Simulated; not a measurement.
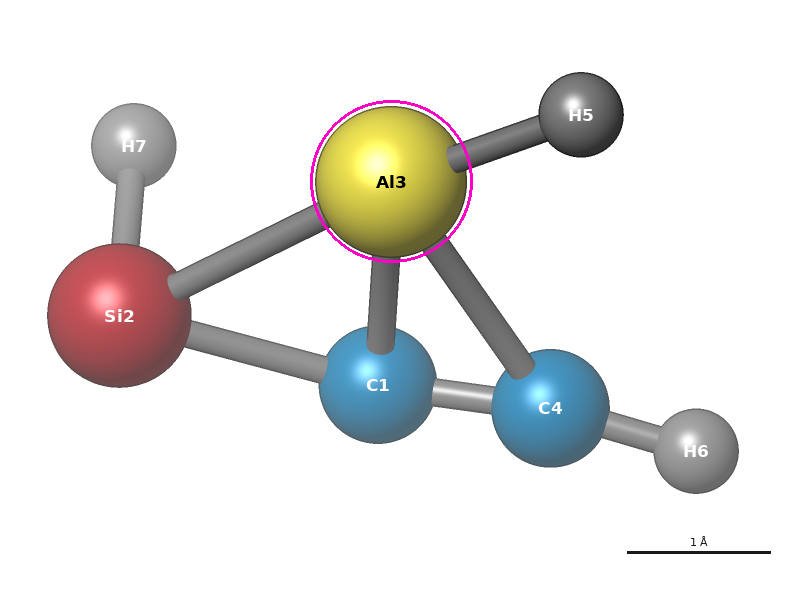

Orthographic view. Atoms fade into the background with distance from the viewer. The computed structure is the end point of a PBE0-D4/def2-TZVP optimisation. No frequency run is at hand to confirm it as a minimum.

Which atoms are bonded to the circled atom?

Answer. The circled atom is Al3; it is bonded to C1, Si2, C4, H5.

Which atom is farthest from the viewer?

Answer. H7, 1.1 Å behind the mean position.

Of C1 and Al3, which is nearer the viewer?

Answer. Al3; the bond to C1 points away from the viewer, so it looks shorter than its 2.06 Å.

Which two atoms are farthest apart in space?

Answer. H6 and H7, 4.56 Å.

Run time: the PBE0-D4/def2-TZVP run behind this (7 atoms in its input) took 38 s of wall time on 2 threads of Arm Neoverse V1. The host was shared, so the time is rough. The program was a development build.
